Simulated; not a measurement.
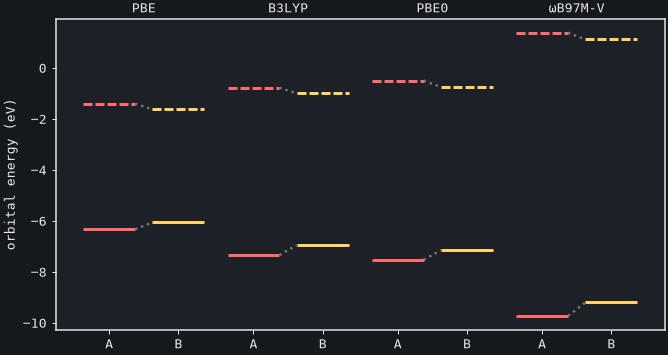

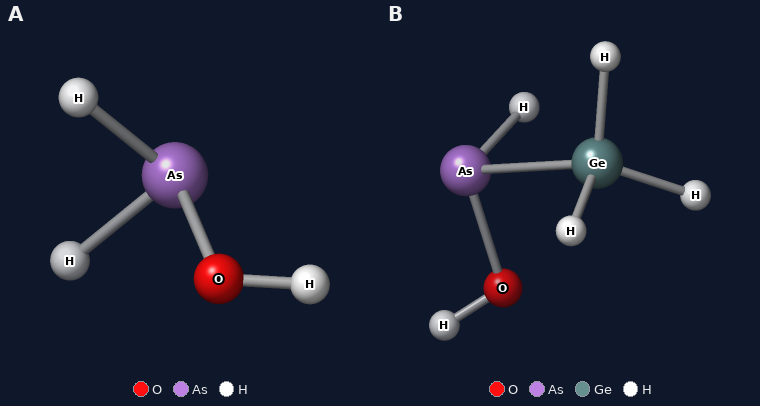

One change: A, AsH₃O (SMILES O[AsH2]), becomes B, GeAsH₅O (SMILES O[AsH][GeH3]). H on As is replaced by GeH₃. HOMO (solid) and LUMO (dashed) computed in def2-TZVPP at PBE0-D4/def2-TZVP geometries, both minima by their frequencies, gas phase. Empty levels above zero depend strongly on the basis.

Question: What does the change do to HOMO and LUMO?

Answer: PBE: the HOMO rises by 0.27 eV, the LUMO falls by 0.23 eV, and the separation goes from 4.93 to 4.43 eV. B3LYP: the HOMO rises by 0.39 eV, the LUMO falls by 0.22 eV, and the separation goes from 6.57 to 5.95 eV. PBE0: the HOMO rises by 0.38 eV, the LUMO falls by 0.26 eV, and the separation goes from 7.03 to 6.39 eV. ωB97M-V: the HOMO rises by 0.52 eV, the LUMO falls by 0.27 eV, and the separation goes from 11.11 to 10.32 eV.

Question: Do the functionals agree on the effect?

Answer: They agree on the direction for both levels; the HOMO shift lies between 0.27 and 0.52 eV and the LUMO shift between −0.27 and −0.22 eV, while the separations themselves differ by up to 6.2 eV between functionals.
